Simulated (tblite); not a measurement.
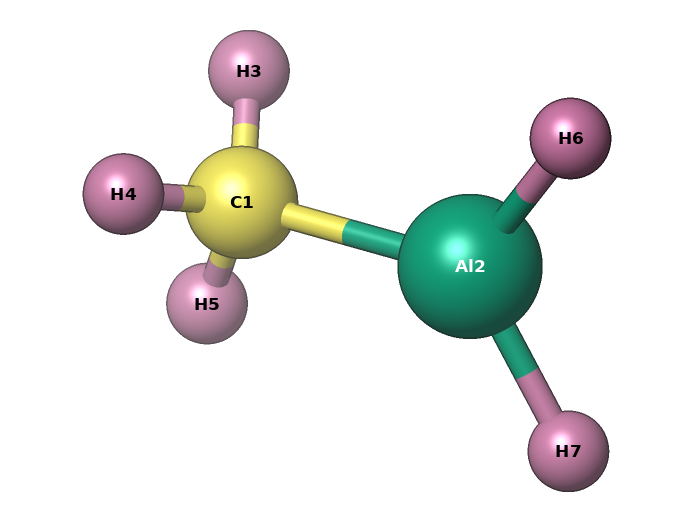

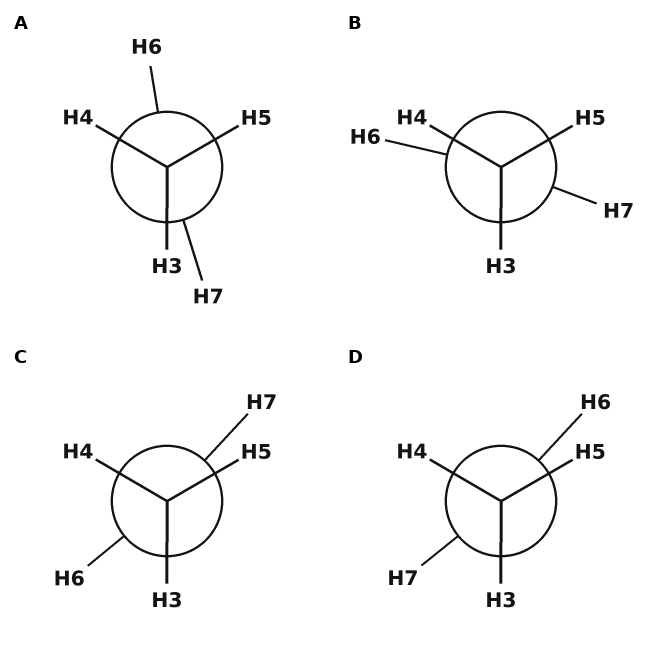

Distant atoms are faded towards the background colour. Bonds that would overlap in a projection are set slightly apart. The geometry was computed by an optimisation with GFN2-xTB. A GFN2-xTB frequency run at this geometry shows a minimum.

Which Newman projection shows the view along C1–Al2, with C1 in front?

C. The torsion angle H3–C1–Al2–H6 is 51°, synclinal (gauche).

Timing: the GFN2-xTB harmonic vibrations run behind this (7 atoms in its input) needed 0.05 s of wall time on one thread of Arm Neoverse V2, with a peak memory of 0.18 GiB. The host was shared, so the time is rough.
